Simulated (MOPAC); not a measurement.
**PM7-HH run of C2H8GeO2 (SMILES C[O][GeH2][CH2]O)**

What is the electrostatic solvation energy at fixed shape (COSMO, acetonitrile) of C2H8GeO2 at PM7-HH? 

Program for the calculation: MOPAC 23.2.5.

4 further runs of the same task are left out: 4 set aside as unsound or not needed.

**1. Starting point**

C2H8GeO2: 13 atoms, total charge 0, spin state singlet. SMILES: `C[O][GeH2][CH2]O`. Geometry: a rough force-field guess. This is one conformer, not always the lowest.

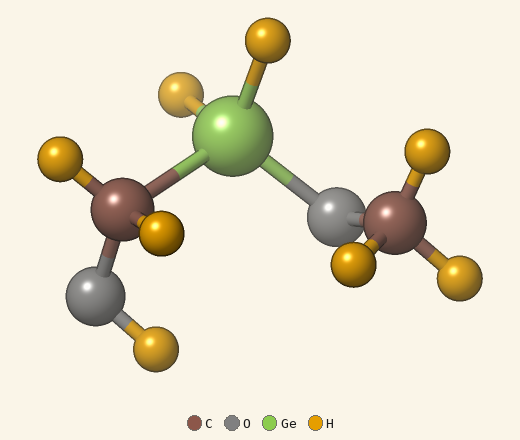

Viewed from a chosen angle; carbon brown, oxygen grey, germanium green, hydrogen amber.

**2. The charge distribution at PM7-HH**

File c2h8geo2.mop:

```
PM7-HH DENSITY LOCALIZE BONDS 1SCF AUX(PRECISION=9) THREADS=1
job C2H8GeO2

C
O 1 r2
Ge 2 r3 1 a3
C 3 r4 2 a4 1 d4
O 4 r5 3 a5 2 d5
H 1 r6 2 a6 3 d6
H 1 r7 6 a7 2 d7
H 1 r8 7 a8 6 d8
H 3 r9 2 a9 1 d9
H 3 r10 9 a10 2 d10
H 4 r11 5 a11 3 d11
H 4 r12 11 a12 5 d12
H 5 r13 4 a13 12 d13

r2 1.370571
r3 1.769442
a3 105.697810
r4 2.013875
a4 112.300610
d4 -79.725950
r5 1.403451
a5 106.910750
d5 -53.929820
r6 1.145247
a6 112.471930
d6 66.947930
r7 1.077558
a7 111.566000
d7 131.340720
r8 1.137149
a8 108.722770
d8 -110.599660
r9 1.524139
a9 111.483790
d9 161.631790
r10 1.583317
a10 107.297490
d10 122.760860
r11 1.162069
a11 110.498700
d11 -113.422810
r12 1.065313
a12 109.968460
d12 126.707580
r13 1.051138
a13 108.675390
d13 -166.802840
```

Started as:

```
mopac c2h8geo2.mop
```

c2h8geo2.out, cut to the lines that bear on the results:

```text
MOPAC v23.2.5
PM7-HH CALCULATION RESULTS
[...]
           Empirical Formula: C2 H8 O2 Ge  =    13 atoms
      MOLECULAR POINT GROUP   :   C1
[...]
     SCF FIELD WAS ACHIEVED
[...]
          FINAL HEAT OF FORMATION =        -60.89805 KCAL/MOL =    -254.79744 KJ/MOL
          COSMO AREA              =        132.80 SQUARE ANGSTROMS
          COSMO VOLUME            =        125.95 CUBIC ANGSTROMS
          IONIZATION POTENTIAL    =          9.144216 EV
          HOMO LUMO ENERGIES (EV) =         -9.144 -0.388
          NO. OF FILLED LEVELS    =         16
          MOLECULAR WEIGHT        =        136.6740         POINT GROUP:  C1
[...]
                             CARTESIAN COORDINATES
   1    C        0.000000000     0.000000000     0.000000000
   2    O        1.370571000     0.000000000     0.000000000
   3   Ge        1.849317684     1.703445509     0.000000000
   4    C        1.736153934     2.529054093    -1.833373107
   5    O        2.491914220     1.717770478    -2.693791607
   6    H       -0.437748637     0.414389969    -0.973780147
   7    H       -0.460280618     0.449922841     0.864200459
   8    H       -0.323789720    -1.088371780    -0.060950259
   9    H        3.296128796     1.876648723     0.446920514
  10    H        0.948997712     2.568074521     0.974029436
  11    H        0.609014926     2.478000590    -2.111501779
  12    H        2.057460186     3.544266883    -1.801796695
  13    H        1.979606993     0.811349653    -2.838130400
[...]
              NET ATOMIC CHARGES AND DIPOLE CONTRIBUTIONS
  ATOM NO.   TYPE          CHARGE      No. of ELECS.   s-Pop       p-Pop
    1          C          -0.159742        4.1597     1.06542     3.09432
    2          O          -0.562095        6.5621     1.81457     4.74753
    3         Ge           0.113824        3.8862     1.04986     2.83632
    4          C          -0.128409        4.1284     1.08917     3.03924
    5          O          -0.479382        6.4794     1.86887     4.61051
    6          H           0.108685        0.8913     0.89132
    7          H           0.116113        0.8839     0.88389
    8          H           0.139802        0.8602     0.86020
    9          H           0.145924        0.8541     0.85408
   10          H           0.097724        0.9023     0.90228
   11          H           0.130908        0.8691     0.86909
   12          H           0.149136        0.8509     0.85086
[...]
 DIPOLE           X         Y         Z       TOTAL
 POINT-CHG.    -2.474     3.047     0.954     4.039
 HYBRID        -0.042    -0.875    -0.249     0.911
 SUM           -2.516     2.171     0.705     3.397
[...]
 * JOB ENDED NORMALLY *
[...]
```

Wall time 0.04 s (1 thread of Arm Neoverse N1, shared host).

Atomic charges (e):

```
atom  program's own
  C1         -0.160
  O2         -0.562
 Ge3         +0.114
  C4         -0.128
  O5         -0.479
  H6         +0.109
  H7         +0.116
  H8         +0.140
  H9         +0.146
 H10         +0.098
 H11         +0.131
 H12         +0.149
 H13         +0.328
```

**3. The charge distribution at PM7-HH (COSMO acetonitrile)**

File mol.mop:

```
PM7-HH EPS=35.7 DENSITY 1SCF LOCALIZE BONDS AUX(PRECISION=6) T=10M THREADS=1
properties of C2H8GeO2
C[O][GeH2][CH2]O
C
O 1 r2
Ge 2 r3 1 a3
C 3 r4 2 a4 1 d4
O 4 r5 3 a5 2 d5
H 1 r6 2 a6 3 d6
H 1 r7 6 a7 2 d7
H 1 r8 7 a8 6 d8
H 3 r9 2 a9 1 d9
H 3 r10 9 a10 2 d10
H 4 r11 5 a11 3 d11
H 4 r12 11 a12 5 d12
H 5 r13 4 a13 12 d13

r2 1.370571
r3 1.769442
a3 105.697810
r4 2.013875
a4 112.300610
d4 -79.725950
r5 1.403451
a5 106.910750
d5 -53.929820
r6 1.145247
a6 112.471930
d6 66.947930
r7 1.077558
a7 111.566000
d7 131.340720
r8 1.137149
a8 108.722770
d8 -110.599660
r9 1.524139
a9 111.483790
d9 161.631790
r10 1.583317
a10 107.297490
d10 122.760860
r11 1.162069
a11 110.498700
d11 -113.422810
r12 1.065313
a12 109.968460
d12 126.707580
r13 1.051138
a13 108.675390
d13 -166.802840
```

Started as:

```
mopac mol.mop
```

mol.out, cut to the lines that bear on the results:

```text
MOPAC v23.2.5
PM7-HH CALCULATION RESULTS
[...]
           Empirical Formula: C2 H8 O2 Ge  =    13 atoms
      MOLECULAR POINT GROUP   :   C1
[...]
     SCF FIELD WAS ACHIEVED
[...]
          FINAL HEAT OF FORMATION =        -72.55189 KCAL/MOL =    -303.55711 KJ/MOL
          VAN DER WAALS AREA      =        132.80 SQUARE ANGSTROMS
          DIELECTRIC ENERGY       =         -0.60858 EV
          COSMO AREA              =        132.80 SQUARE ANGSTROMS
          COSMO VOLUME            =        125.95 CUBIC ANGSTROMS
          IONIZATION POTENTIAL    =          9.334956 EV
          HOMO LUMO ENERGIES (EV) =         -9.335 -0.469
          NO. OF FILLED LEVELS    =         16
          MOLECULAR WEIGHT        =        136.6740         POINT GROUP:  C1
[...]
              NET ATOMIC CHARGES AND DIPOLE CONTRIBUTIONS
  ATOM NO.   TYPE          CHARGE      No. of ELECS.   s-Pop       p-Pop
    1          C          -0.156086        4.1561     1.06674     3.08935
    2          O          -0.675652        6.6757     1.80295     4.87270
    3         Ge           0.109376        3.8906     1.05203     2.83860
    4          C          -0.112770        4.1128     1.09039     3.02238
    5          O          -0.573174        6.5732     1.86181     4.71137
    6          H           0.132685        0.8673     0.86732
    7          H           0.130695        0.8693     0.86930
    8          H           0.140232        0.8598     0.85977
    9          H           0.159128        0.8409     0.84087
   10          H           0.153052        0.8469     0.84695
   11          H           0.156213        0.8438     0.84379
   12          H           0.162206        0.8378     0.83779
[...]
 DIPOLE           X         Y         Z       TOTAL
 POINT-CHG.    -3.229     4.010     1.260     5.301
 HYBRID         0.028    -1.022    -0.298     1.065
 SUM           -3.201     2.988     0.961     4.484
[...]
 * JOB ENDED NORMALLY *
[...]
```

Run time: 0.04 s. Hardware: 1 thread of Arm Neoverse N1, shared host.

Atomic charges (e):

```
atom  program's own
  C1         -0.156
  O2         -0.676
 Ge3         +0.109
  C4         -0.113
  O5         -0.573
  H6         +0.133
  H7         +0.131
  H8         +0.140
  H9         +0.159
 H10         +0.153
 H11         +0.156
 H12         +0.162
 H13         +0.374
```

**4. Summary of results**

Level: PM7-HH.

| quantity | value |
| --- | --- |
| gas phase: dipole moment | 3.40 D |
| gas phase: HOMO energy | -9.14 eV |
| gas phase: LUMO energy | -0.39 eV |
| gas phase: HOMO–LUMO gap | 8.76 eV |
| gas phase: heat of formation | -60.9 kcal/mol |
| COSMO, acetonitrile: dipole moment | 4.48 D |
| COSMO, acetonitrile: HOMO energy | -9.34 eV |
| COSMO, acetonitrile: LUMO energy | -0.47 eV |
| COSMO, acetonitrile: HOMO–LUMO gap | 8.87 eV |
| COSMO, acetonitrile: heat of formation | -72.6 kcal/mol |
| energy change from gas to solvent at fixed shape | -0.505 eV |

In words: The solvent model (COSMO, acetonitrile) lowers the energy by 0.51 eV (−48.8 kJ/mol) at the same shape. It holds the electrostatic part alone, without cavity or dispersion terms.
